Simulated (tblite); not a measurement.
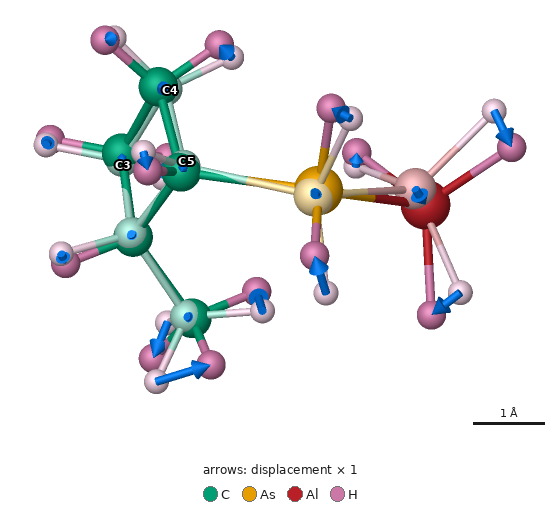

This is a relaxation of C$_{5}$H$_{14}$AlAs. The starting structure is drawn faded, the final one solid; blue arrows show the displacements, at their true length. The two geometries are superimposed by the best rigid fit.

The picture is a ball-and-stick view, seen at a tilt.

Theory: GFN2-xTB geometry optimisation, gas phase in tblite 0.8.0. 

What happened in the run?

Answer. An H atom moves most after the best rigid fit: 0.85 Å. Largest moves by element: H 0.85 Å, Al 0.35 Å, C 0.20 Å, As 0.15 Å. Near-neighbour distances that change, for instance: Al–As 2.456 → 2.597 Å, As–H 1.582 → 1.494 Å, As–H 1.566 → 1.499 Å, Al–H 1.613 → 1.573 Å. Bond angles that change, for instance: Al–As–H 109.7° → 127.2°, H–As–H 106.9° → 90.7°, As–Al–H 111.0° → 95.9°. Among other motions, torsion angles change about C–C by about 45°, Al–As by about 25°. The energy falls by 1.412 eV in 118 geometry steps.

Run time: the GFN2-xTB geometry optimisation behind this (21 atoms in its input) took 1.8 s (wall time) on one thread of Arm Neoverse N1, with a peak memory of 0.18 GiB. The host was shared with other jobs.
